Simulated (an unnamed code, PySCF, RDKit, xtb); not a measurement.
# Which structure has the formula Si2PNH8?, part 2 of 2

Task: start from the formula Si2PNH8, draw up candidate structures, narrow them down in stages, and characterise the one that lies lowest at 298.15 K.

xtb, the unnamed code and PySCF; isolated molecules.

## (10) c483c at MP2/def2-TZVPP

input.yaml reads:

```yaml
crystal:
  periodic: [false, false, false]
  atoms:
    - {symbol: "N", position_ang: [-1.562066, -1.559572, -0.173250]}
    - {symbol: P, position_ang: [1.466255, -1.803842, 1.530357]}
    - {symbol: Si, position_ang: [-1.946089, -0.144881, -1.121802]}
    - {symbol: Si, position_ang: [-0.054244, -2.429445, -0.051490]}
    - {symbol: H, position_ang: [-3.309326, -0.272379, -1.706083]}
    - {symbol: H, position_ang: [-0.932968, -0.048122, -2.202461]}
    - {symbol: H, position_ang: [-1.922004, 1.125200, -0.339806]}
    - {symbol: H, position_ang: [-2.268009, -1.834781, 0.504950]}
    - {symbol: H, position_ang: [-0.360159, -3.856725, 0.241348]}
    - {symbol: H, position_ang: [0.639125, -2.305706, -1.359014]}
    - {symbol: H, position_ang: [1.395898, -0.407658, 1.252342]}
    - {symbol: H, position_ang: [0.532119, -1.736073, 2.605669]}
basis:
  gaussian: {orbitals: def2-TZVPP}
correlation: {method: mp2, frozen_orbitals: {Si: 5, P: 5, "N": 1, H: 0}}
```

Started as:

```
dft run input.yaml --threads 1 --pin off --max-ram 2610MiB --events-out events.jsonl --progress --plain --runs-dir runs
```

What it wrote (excerpt; [...] marks lines left out):

```text
Warning: RAYON_NUM_THREADS=1 ignored (pool sized by the plan → 1); use --threads N
Functional definition: HF
  name "HF"
[...]
1526 factors; integrals over basis functions are off by at most 1.0e-3 eV
[...]
mean field -26607.89950738 eV, -977.8222714141 hartree, gradient 1.3e-6 eV, S^2 0.000000; 0 other end points of the search recorded, 0 dependent functions left out
16 core orbitals not correlated: weight in the atoms' cores, before any rotation towards them, 1.000 or more for the frozen orbitals, at most 0.000 for the correlated occupied ones
reference -26607.89950738 eV, -977.8222714141 hartree; 13, 13 occupied and 240, 240 virtual orbitals, 1526 factors
second order -16.97204708 eV of doubles, -0.00000000 eV of singles
Total energy: -26624.87155446 eV, -978.4459826401 hartree
```

Run time: 11 s. Hardware: 1 thread of Arm Neoverse V2, shared host; peak memory 0.62 GiB.

## (11) c483b at CCSD(T)/def2-SVP

input.yaml reads:

```yaml
crystal:
  periodic: [false, false, false]
  atoms:
    - {symbol: "N", position_ang: [-0.936152, 0.323364, -0.018449]}
    - {symbol: P, position_ang: [1.897302, 1.692662, -0.995216]}
    - {symbol: Si, position_ang: [-2.541949, -0.159988, -0.503480]}
    - {symbol: Si, position_ang: [-0.184926, 1.894150, -0.093227]}
    - {symbol: H, position_ang: [-2.497108, -1.543374, -1.051816]}
    - {symbol: H, position_ang: [-3.536960, -0.158889, 0.607966]}
    - {symbol: H, position_ang: [-3.013298, 0.786029, -1.546058]}
    - {symbol: H, position_ang: [-0.395117, -0.394350, 0.457513]}
    - {symbol: H, position_ang: [-1.108888, 2.762413, -0.868684]}
    - {symbol: H, position_ang: [0.024974, 2.508530, 1.250732]}
    - {symbol: H, position_ang: [1.476651, 1.724234, -2.355387]}
    - {symbol: H, position_ang: [2.198616, 3.085105, -0.942548]}
basis:
  gaussian: {orbitals: def2-SVP}
correlation: {method: ccsd_t, frozen_orbitals: {Si: 5, P: 5, "N": 1, H: 0}}
```

Started as:

```
dft run input.yaml --threads 1 --pin off --max-ram 2610MiB --events-out events.jsonl --progress --plain --runs-dir runs
```

What it wrote (excerpt; [...] marks lines left out):

```text
Warning: RAYON_NUM_THREADS=1 ignored (pool sized by the plan → 1); use --threads N
[... 2 set-up lines as earlier in the session ...]
[...]
1048 factors; integrals over basis functions are off by at most 1.2e-3 eV
[...]
mean field -26597.09888378 eV, -977.4253558178 hartree, gradient 1.1e-6 eV, S^2 0.000000; 0 other end points of the search recorded, 0 dependent functions left out
16 core orbitals not correlated: weight in the atoms' cores, before any rotation towards them, 1.000 or more for the frozen orbitals, at most 0.000 for the correlated occupied ones
reference -26597.09888378 eV, -977.4253558178 hartree; 13, 13 occupied and 79, 79 virtual orbitals, 1048 factors
second order -13.39665200 eV of doubles, -0.00000000 eV of singles
cycle   1  -14.67460295 eV  change    -1.3e0 eV  update   9.5e-2
[...]
cycle   9  -15.26889032 eV  change   -1.9e-6 eV  update   1.1e-5
perturbative correction -0.41270563 eV, -0.0151666523 hartree
Total energy: -26612.78047973 eV, -978.0016438397 hartree
```

It took 11 s on 1 thread of Arm Neoverse V2, shared host; peak memory 0.43 GiB.

## (12) Free energies and the winner

Energies in kcal/mol from c483b; G adds the thermal terms to the CCSD(T)/def2-SVP + MP2/def2-TZVPP - MP2/def2-SVP energy. The columns left of the relaxed level are at the tight-binding geometries.

| label | SMILES | spin | GFN2-xTB | HF/STO-3G | r2SCAN-D4/def2-SVP | B3LYP/6-31G* | HF/def2-SVP | MP2/def2-SVP | CCSD(T)/def2-SVP + MP2/def2-TZVPP - MP2/def2-SVP | G | share at equilibrium | T1 |
| --- | --- | --- | --- | --- | --- | --- | --- | --- | --- | --- | --- | --- |
| c483b | [SiH3]N[SiH2]P | singlet | 0.0 | 0.0 | 0.0 | 0.0 | 0.0 | 0.0 | 0.0 | 0.0 | 53.4 % | 0.011 |
| c483c | [SiH3]N[SiH2]P | singlet | 1.2 | 0.2 | -1.2 | -0.3 | 0.2 | -0.3 | 0.0 | 0.1 | 46.6 % | 0.012 |
| c396a | N[SiH2][P@H][SiH3] | singlet | 16.1 | 6.0 | 2.5 | 6.1 | 9.8 | 7.6 | 6.9 | 8.4 | < 0.1 % | 0.012 |
| c396b | N[SiH2][P@H][SiH3] | singlet | 15.1 | 7.8 | 4.2 | 6.4 | 9.5 | 7.5 | 6.9 | 8.4 | < 0.1 % | 0.011 |

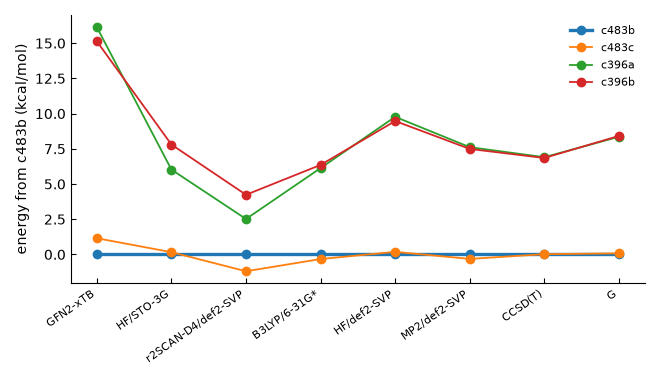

The finalists at each level, measured from c483b.

Lowest found: c483b, `[SiH3]N[SiH2]P`, a singlet of point group C1. Bond lengths: N1–Si3 1.746 Å, N1–Si4 1.743 Å, P2–Si4 2.278 Å, Si3–H5 1.489 Å, Si3–H6 1.492 Å, Si3–H7 1.485 Å, N1–H8 1.017 Å, Si4–H9 1.486 Å, Si4–H10 1.493 Å, P2–H11 1.424 Å, P2–H12 1.426 Å. Some angles: Si3–N1–Si4 129.4°, N1–Si4–P2 109.3°, N1–Si3–H5 109.4°, N1–Si3–H6 114.0°, N1–Si3–H7 108.1°, Si3–N1–H8 115.1°, Si4–N1–H8 115.3°, N1–Si4–H9 106.3°, N1–Si4–H10 113.1°, P2–Si4–H9 114.4°.

```xyz
12

N    -0.9362    0.3234   -0.0184
P     1.8973    1.6927   -0.9952
Si   -2.5419   -0.1600   -0.5035
Si   -0.1849    1.8942   -0.0932
H    -2.4971   -1.5434   -1.0518
H    -3.5370   -0.1589    0.6080
H    -3.0133    0.7860   -1.5461
H    -0.3951   -0.3943    0.4575
H    -1.1089    2.7624   -0.8687
H     0.0250    2.5085    1.2507
H     1.4767    1.7242   -2.3554
H     2.1986    3.0851   -0.9425
```

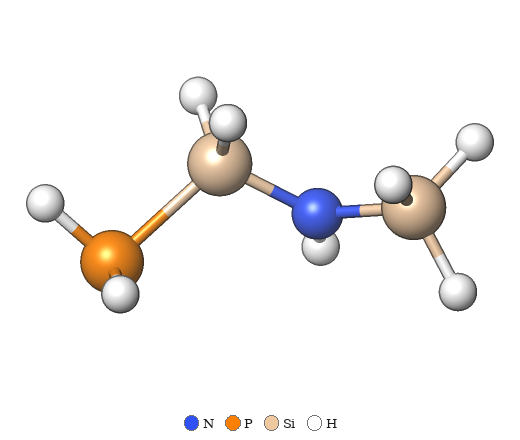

The lowest structure found, seen from a chosen angle (nitrogen blue, phosphorus orange, silicon light orange, hydrogen white).

## (13) Density, orbitals and dipole (PBE0/def2-TZVPD)

input.yaml, as its differences from that of step 11:

```diff
@@ -16,3 +16,9 @@
 basis:
-  gaussian: {orbitals: def2-SVP}
-correlation: {method: ccsd_t, frozen_orbitals: {Si: 5, P: 5, "N": 1, H: 0}}
+  gaussian:
+    orbitals: def2-TZVPD
+total_charge: 0
+hamiltonian:
+  xc: pbe0
+output:
+  forces: true
+  orbitals: {seedname: orbitals}
```

Started as:

```
dft run input.yaml --threads 1 --pin off --max-ram 2610MiB --events-out events.jsonl --progress --plain --runs-dir runs
```

What it wrote (excerpt; [...] marks lines left out):

```text
Warning: RAYON_NUM_THREADS=1 ignored (pool sized by the plan → 1); use --threads N
Functional definition: PBE0
  name "PBE0"
[...]
1471 factors; their error is unknown
[...]
mean field -26655.01560976 eV, -979.5537562401 hartree, gradient 5.2e-5 eV, S^2 0.000000; 0 other end points of the search recorded, 0 dependent functions left out
[...]
reference -26655.01565223 eV, -979.5537578010 hartree; 29, 29 occupied and 209, 209 virtual orbitals, 1471 factors
[...]
Atom 7 at    -0.395117    -0.394350     0.457513 Å, force    -0.126203     0.168415    -0.119162 eV/Å
Atom 8 at    -1.108888     2.762413    -0.868684 Å, force     0.003282    -0.024513    -0.000833 eV/Å
Atom 9 at     0.024974     2.508530     1.250732 Å, force    -0.001383    -0.044987    -0.021587 eV/Å
Atom 10 at     1.476651     1.724234    -2.355387 Å, force    -0.018925     0.009536     0.110553 eV/Å
Atom 11 at     2.198616     3.085105    -0.942548 Å, force    -0.089567    -0.090441     0.016589 eV/Å
Dipole moment:    -0.024392    -0.029142     0.037966 e Å
```

Run time: 17 s. Hardware: 1 thread of Arm Neoverse V2, shared host; peak memory 0.69 GiB.

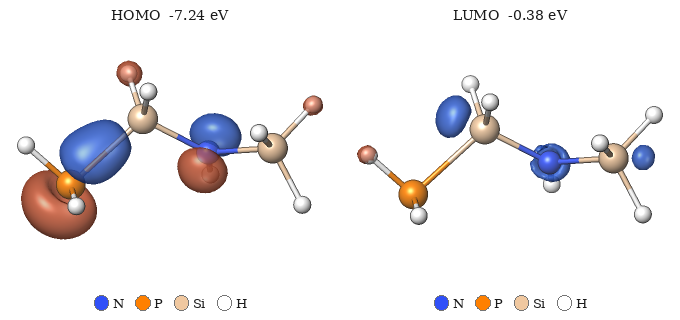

Frontier orbitals of this run, surfaces at ±0.2 Å^-3/2.

## (14) Frequencies after a tight-binding relaxation (GFN2-xTB)

start.xyz reads:

```xyz
12
c483b
N     -0.936152     0.323364    -0.018449
P      1.897302     1.692662    -0.995216
Si    -2.541949    -0.159988    -0.503480
Si    -0.184926     1.894150    -0.093227
H     -2.497108    -1.543374    -1.051816
H     -3.536960    -0.158889     0.607966
H     -3.013298     0.786029    -1.546058
H     -0.395117    -0.394350     0.457513
H     -1.108888     2.762413    -0.868684
H      0.024974     2.508530     1.250732
H      1.476651     1.724234    -2.355387
H      2.198616     3.085105    -0.942548
```

Started as:

```
xtb start.xyz --gfn 2 --ohess tight
```

What it wrote (excerpt; [...] marks lines left out):

```text
[...]
         ::                     SUMMARY                     ::
         :::::::::::::::::::::::::::::::::::::::::::::::::::::
         :: total energy             -13.020091619830 Eh    ::
         :: gradient norm              0.000580033830 Eh/a0 ::
         :: HOMO-LUMO gap              4.521710953431 eV    ::
         ::.................................................::
         :: SCC energy               -13.142853126971 Eh    ::
         :: -> isotropic ES            0.038408004810 Eh    ::
         :: -> anisotropic ES          0.003345612700 Eh    ::
         :: -> anisotropic XC          0.001380598652 Eh    ::
         :: -> dispersion             -0.008578301183 Eh    ::
         :: repulsion energy           0.122761507141 Eh    ::
         :: add. restraining           0.000000000000 Eh    ::
         :: total charge              -0.000000000000 e     ::
         :::::::::::::::::::::::::::::::::::::::::::::::::::::
[...]
          | TOTAL ENERGY              -13.020091619834 Eh   |
          | TOTAL ENTHALPY            -12.937184681587 Eh   |
          | TOTAL FREE ENERGY         -12.980509098012 Eh   |
          | GRADIENT NORM               0.000580012774 Eh/α |
[...]
```

Hardware: 1 thread of Arm Neoverse V2, shared host.

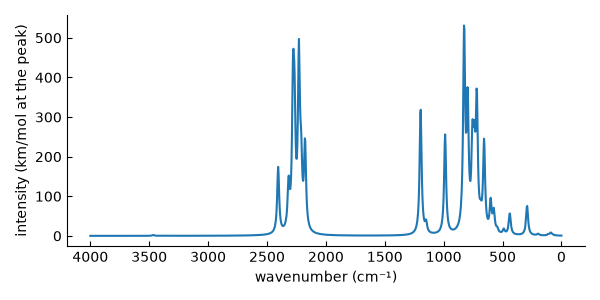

Harmonic infrared spectrum, unscaled, lines broadened by 10 cm⁻¹.

## (15) Electronic excitations (TD-B3LYP/def2-SVPD)

An in-house driver calls PySCF's response routines at TD-B3LYP/def2-SVPD; it has no typed input.

What it wrote:

```text
coarse grid: 10896 points
cycle   1  E = -979.5220331508  dE = -7.029e-02  |g| = 4.539e-01  |ddm| = 3.978e+00
cycle   2  E = -979.4485412669  dE =  7.349e-02  |g| = 7.184e-01  |ddm| = 1.189e+00
cycle   3  E = -979.5662322959  dE = -1.177e-01  |g| = 6.781e-02  |ddm| = 7.322e-01
cycle   4  E = -979.5675209370  dE = -1.289e-03  |g| = 1.913e-02  |ddm| = 1.446e-01
cycle   5  E = -979.5676504949  dE = -1.296e-04  |g| = 4.622e-03  |ddm| = 4.725e-02
cycle   6  E = -979.5676587575  dE = -8.263e-06  |g| = 8.800e-04  |ddm| = 1.053e-02
final grid: 89752 points
cycle   7  E = -979.6823632088  dE = -8.533e-06  |g| = 3.023e-03  |ddm| = 3.942e-02
cycle   8  E = -979.6823595028  dE =  3.706e-06  |g| = 5.072e-03  |ddm| = 8.323e-03
cycle   9  E = -979.6823654468  dE = -5.944e-06  |g| = 3.091e-04  |ddm| = 4.952e-03
cycle  10  E = -979.6823654779  dE = -3.105e-08  |g| = 7.647e-05  |ddm| = 6.987e-04
cycle  11  E = -979.6823654799  dE = -1.997e-09  |g| = 1.936e-05  |ddm| = 1.817e-04
cycle  12  E = -979.6823654800  dE = -1.380e-10  |g| = 3.454e-06  |ddm| = 4.748e-05
converged SCF energy = -979.6823654800

Static polarisability (au): isotropic 92.869, principal 78.601 85.193 114.812

Singlet excitations
state   eV       nm        f      main configurations
  1   5.6511    219.4   0.00208   H->L 0.90
  2   6.1467    201.7   0.01371   H->L+1 0.84, H->L+2 0.10
  3   6.2175    199.4   0.00803   H-1->L 0.82
  4   6.4240    193.0   0.07250   H->L+2 0.72, H->L+3 0.14
  5   6.6427    186.6   0.21247   H->L+3 0.71
  6   6.7715    183.1   0.02005   H-1->L+1 0.92
  7   6.8746    180.4   0.01357   H->L+4 0.83
  8   6.8802    180.2   0.01051   H-1->L+2 0.86

Triplet excitations (Tamm-Dancoff, eV): 5.2370 5.5684 5.6213
```

Hardware: 1 thread of Arm Neoverse V2, shared host.

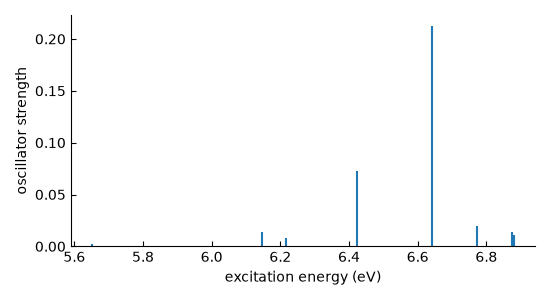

Vertical excitations as sticks.

The roots found:

```
excited state  energy (eV)  strength
            1        5.651    0.0021
            2        6.147    0.0137
            3        6.218    0.0080
            4        6.424    0.0725
            5        6.643    0.2125
            6        6.771    0.0200
            7        6.875    0.0136
            8        6.880    0.0105
```

## (16) NMR shieldings (GIAO PBE0/pcSseg-1)

An in-house driver calls PySCF's response routines at GIAO PBE0/pcSseg-1; it has no typed input.

What it wrote:

```text
coarse grid: 10896 points
cycle   1  E = -979.3946541516  dE = -6.511e-02  |g| = 4.136e-01  |ddm| = 3.017e+00
cycle   2  E = -979.3546564285  dE =  4.000e-02  |g| = 5.908e-01  |ddm| = 8.133e-01
cycle   3  E = -979.4303424155  dE = -7.569e-02  |g| = 5.608e-02  |ddm| = 5.312e-01
cycle   4  E = -979.4310929701  dE = -7.506e-04  |g| = 1.591e-02  |ddm| = 8.217e-02
cycle   5  E = -979.4311581183  dE = -6.515e-05  |g| = 3.694e-03  |ddm| = 2.743e-02
cycle   6  E = -979.4311617277  dE = -3.609e-06  |g| = 6.530e-04  |ddm| = 6.429e-03
final grid: 89752 points
cycle   7  E = -979.4507162968  dE = -1.092e-05  |g| = 5.041e-03  |ddm| = 1.685e-02
cycle   8  E = -979.4507087169  dE =  7.580e-06  |g| = 7.790e-03  |ddm| = 1.002e-02
cycle   9  E = -979.4507216925  dE = -1.298e-05  |g| = 3.455e-04  |ddm| = 6.083e-03
cycle  10  E = -979.4507217153  dE = -2.275e-08  |g| = 1.001e-04  |ddm| = 5.516e-04
cycle  11  E = -979.4507217179  dE = -2.610e-09  |g| = 1.902e-05  |ddm| = 1.626e-04
cycle  12  E = -979.4507217180  dE = -8.731e-11  |g| = 3.585e-06  |ddm| = 3.171e-05
converged SCF energy = -979.4507217180

GIAO shielding tensors (ppm)
atom      isotropic    diamagn.    paramagn.     s11        s22        s33       span
  0 N      262.907     326.278     -63.371    237.398    251.294    300.029     62.631
  1 P      579.522     967.158    -387.636    511.331    585.184    642.052    130.721
  2 Si     400.699     878.427    -477.728    358.273    370.012    473.811    115.538
  3 Si     373.894     879.326    -505.432    312.352    367.116    442.215    129.862
  4 H       26.587      28.445      -1.858     22.933     24.876     31.953      9.020
  5 H       26.640      27.604      -0.964     22.882     24.646     32.390      9.508
  6 H       26.713      28.491      -1.779     23.462     25.792     30.884      7.422
  7 H       32.122      35.037      -2.915     22.457     30.525     43.383     20.926
  8 H       26.006      29.066      -3.060     22.202     25.881     29.937      7.734
  9 H       26.147      28.521      -2.374     21.738     25.213     31.489      9.751
 10 H       29.452      29.339       0.112     24.704     27.018     36.633     11.929
 11 H       29.820      28.176       1.643     25.241     26.204     38.014     12.773
```

Hardware: 1 thread of Arm Neoverse V2, shared host.

Isotropic shieldings, averaged over atoms that the bond graph makes equivalent (absolute, not shifts):

```csv
atoms,shielding (ppm)
N1,262.9
P2,579.5
Si3,400.7
Si4,373.9
"H5, H6, H7",26.65
H8,32.12
"H9, H10",26.08
"H11, H12",29.64
```

## (17) The cation at the same geometry (PBE0/def2-TZVPD)

input.yaml, as its differences from that of step 13:

```diff
@@ -18,7 +18,7 @@
     orbitals: def2-TZVPD
-total_charge: 0
+total_charge: 1
+magnetization:
+  spin_polarized: true
+  initial_magnetization: 1
 hamiltonian:
-  xc: pbe0
-output:
-  forces: true
-  orbitals: {seedname: orbitals}
+  xc: {name: PBE0}
```

Started as:

```
dft run input.yaml --threads 1 --pin off --max-ram 2610MiB --events-out events.jsonl --progress --plain --runs-dir runs
```

What it wrote (excerpt; [...] marks lines left out):

```text
Warning: RAYON_NUM_THREADS=1 ignored (pool sized by the plan → 1); use --threads N
[... 2 set-up lines as earlier in the session ...]
[...]
1471 factors; their error is unknown
[...]
mean field -26646.02770592 eV, -979.2234568663 hartree, gradient 2.2e-5 eV, S^2 0.762438; 2 other end points of the search recorded, 0 dependent functions left out
reference -26646.02774654 eV, -979.2234583589 hartree; 29, 28 occupied and 209, 210 virtual orbitals, 1471 factors
Total energy: -26646.02774654 eV, -979.2234583589 hartree
```

It took 32 s on 1 thread of Arm Neoverse V2, shared host; peak memory 0.82 GiB.

Difference from the parent: 8.99 eV.

## (18) The anion at the same geometry (PBE0/def2-TZVPD)

input.yaml, as its differences from that of step 17:

```diff
@@ -16,9 +16,6 @@
 basis:
-  gaussian:
-    orbitals: def2-TZVPD
-total_charge: 1
-magnetization:
-  spin_polarized: true
-  initial_magnetization: 1
-hamiltonian:
-  xc: {name: PBE0}
+  gaussian: {orbitals: def2-TZVPD}
+total_charge: -1
+magnetization: {spin_polarized: true, initial_magnetization: 1}
+hamiltonian: {xc: {name: PBE0}}
+scf: {lower_state_search: off}
```

Started as:

```
dft run input.yaml --threads 1 --pin off --max-ram 2610MiB --events-out events.jsonl --progress --plain --runs-dir runs
```

What it wrote (excerpt; [...] marks lines left out):

```text
Warning: RAYON_NUM_THREADS=1 ignored (pool sized by the plan → 1); use --threads N
[... 2 set-up lines as earlier in the session ...]
[...]
1471 factors; their error is unknown
[...]
mean field -26654.16654065 eV, -979.5225535260 hartree, gradient 1.1e-6 eV, S^2 0.751254; 0 other end points of the search recorded, 0 dependent functions left out
reference -26654.16659353 eV, -979.5225554691 hartree; 30, 29 occupied and 208, 209 virtual orbitals, 1471 factors
Total energy: -26654.16659353 eV, -979.5225554691 hartree
Checks for a lower state left out: stability, starts, cluster_reference, orbital_swaps, neighbouring_geometries, increment
```

It took 24 s on 1 thread of Arm Neoverse V2, shared host; peak memory 0.74 GiB.

Parent less the species with the added electron: -0.85 eV. The extra electron isn't bound at this geometry, so the number measures the basis, not the molecule.

## (19) The triplet at the same geometry (PBE0/def2-TZVPD)

input.yaml, as its differences from that of step 18:

```diff
@@ -16,6 +16,8 @@
 basis:
-  gaussian: {orbitals: def2-TZVPD}
-total_charge: -1
-magnetization: {spin_polarized: true, initial_magnetization: 1}
-hamiltonian: {xc: {name: PBE0}}
-scf: {lower_state_search: off}
+  gaussian:
+    orbitals: def2-TZVPD
+hamiltonian:
+  xc: {name: PBE0}
+magnetization:
+  spin_polarized: true
+  initial_magnetization: 2
```

Started as:

```
dft run input.yaml --threads 1 --pin off --max-ram 2610MiB --events-out events.jsonl --progress --plain --runs-dir runs
```

What it wrote (excerpt; [...] marks lines left out):

```text
Warning: RAYON_NUM_THREADS=1 ignored (pool sized by the plan → 1); use --threads N
[... 2 set-up lines as earlier in the session ...]
[...]
1471 factors; their error is unknown
[...]
mean field -26649.81516124 eV, -979.3626432819 hartree, gradient 1.4e-5 eV, S^2 2.006976; 7 other end points of the search recorded, 0 dependent functions left out
reference -26649.81521672 eV, -979.3626453208 hartree; 30, 28 occupied and 208, 210 virtual orbitals, 1471 factors
Total energy: -26649.81521672 eV, -979.3626453208 hartree
```

It took 83 s on 1 thread of Arm Neoverse V2, shared host; peak memory 1.2 GiB.

It lies 5.20 eV above the singlet.

## (20) Results

This closing draws on all 2 parts.

```
                                               quantity                                                                     value
                                 lowest structure found                                               [SiH3]N[SiH2]P, singlet, C1
                                          next finalist                         [SiH3]N[SiH2]P, singlet, 0.1 kcal/mol higher in G
              share at equilibrium, among the finalists                                                                    53.4 %
                                                 funnel  79 starts, 75 minima at GFN2-xTB, 15 screening runs, 5 relaxed, 4 ranked
harmonic wavenumbers, lowest and highest (B3LYP/6-31G*)                                                          36 and 3545 cm⁻¹
                    rotational constants, same geometry                                              0.318, 0.04032, 0.03806 cm⁻¹
                        dipole moment (PBE0/def2-TZVPD)                                                                    0.26 D
                          HOMO energy (PBE0/def2-TZVPD)                                                                  -7.24 eV
                          LUMO energy (PBE0/def2-TZVPD)                                                                  -0.38 eV
                        HOMO–LUMO gap (PBE0/def2-TZVPD)                                                                   6.86 eV
                 lowest excitation (TD-B3LYP/def2-SVPD)                                                       5.65 eV (f = 0.002)
           strongest of the states computed, same level                                                       6.64 eV (f = 0.212)
    lowest triplet excitation, same level, Tamm-Dancoff                                                                   5.24 eV
                             vertical ionisation energy                                                                   8.99 eV
                             vertical electron affinity                        -0.85 eV (unbound: the value depends on the basis)
                          vertical triplet less singlet                                                                  +5.20 eV
```

In words: The lowest structure found is `[SiH3]N[SiH2]P`. The next finalist is drawn with the same bonds. At 0.1 kcal/mol the two aren't resolved. HF/STO-3G, r2SCAN-D4/def2-SVP, B3LYP/6-31G*, HF/def2-SVP and MP2/def2-SVP already put its bonding pattern lowest among the structures in one piece; GFN2-xTB favours the singlet [SiH3]N([SiH3])P (c370a, not a finalist). 3 minima inside the window were never screened. Lowest found is not proven lowest: the search is finite, and each finalist counts with one conformer. Patterns outside the rules of the enumeration were met only by chance.
